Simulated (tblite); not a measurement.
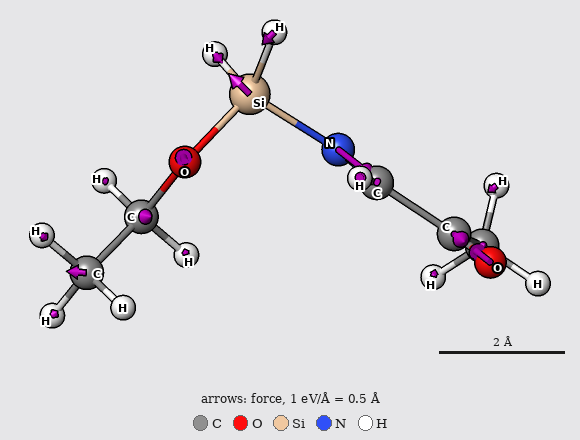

Starting geometry of C5H11NO2Si with the computed forces as purple arrows. A ball-and-stick model, seen face on.

Computed with tblite 0.8.0, GFN2-xTB geometry optimisation, gas phase. 

What follows when this structure is relaxed?

Answer. It isn't relaxed: the largest force vector, on the N atom, is 2.21 eV/Å. The final displacements have little in common with the starting forces (cosine between the two patterns 0.18). An H atom moves most after the best rigid fit: 1.36 Å. Largest moves by element: H 1.36 Å, O 0.90 Å, C 0.63 Å, N 0.58 Å, Si 0.34 Å. Some distances before and after: C–O 1.439 → 1.401 Å, C–N 1.288 → 1.250 Å, O–Si 1.649 → 1.614 Å, H–Si 1.481 → 1.454 Å. Bond angles that change, for instance: Si–N–C 114.4° → 136.3°, N–Si–H 107.6° → 120.1°, C–O–Si 118.0° → 130.4°. Among other motions, groups turn about N–Si by about 65°. After 210 geometry steps the energy has fallen by 11.2 kcal/mol.

Cost: the GFN2-xTB geometry optimisation behind this (20 atoms in its input) needed 2.9 s of wall time on one thread of Arm Neoverse N1, with a peak memory of 0.18 GiB. The host was shared with other jobs.
